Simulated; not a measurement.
# 1T-ZrS₂ monolayer: how its atoms lie

1T-ZrS₂ monolayer; a = 3.648 Å in the plane. The atoms were relaxed with PBE with D3(BJ) dispersion.

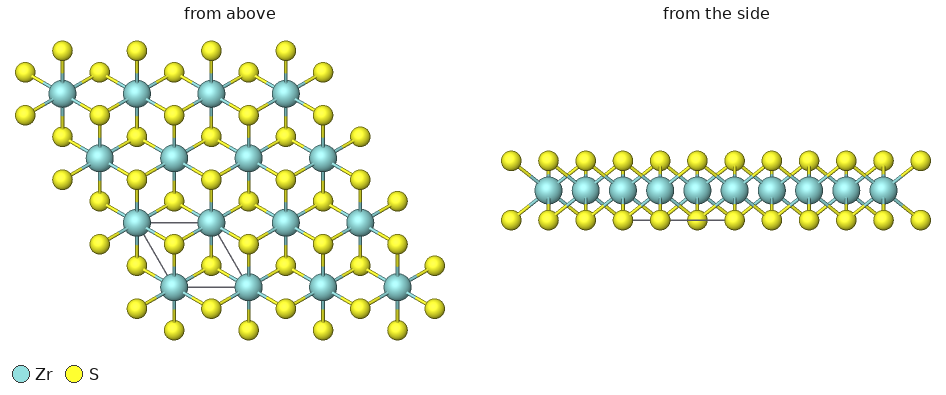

From bottom to top the planes hold S, Zr, S, and the layer measures 2.91 Å from the lowest to the highest nuclei. Each Zr has six S neighbours, 2.56 Å away, at the corners of an octahedron. Seen from above, the upper and lower neighbours of Zr show at different places, turned by about 60°, which tells the octahedron from a prism.

The run (relaxation of atoms, PBE-D3(BJ), ZrS2, 3 atoms, charge +0.023052, k-mesh 18×18×1, cutoff 420 eV) took 18 s on 4 threads of Intel Xeon Platinum 8488C (Sapphire Rapids), shared host.
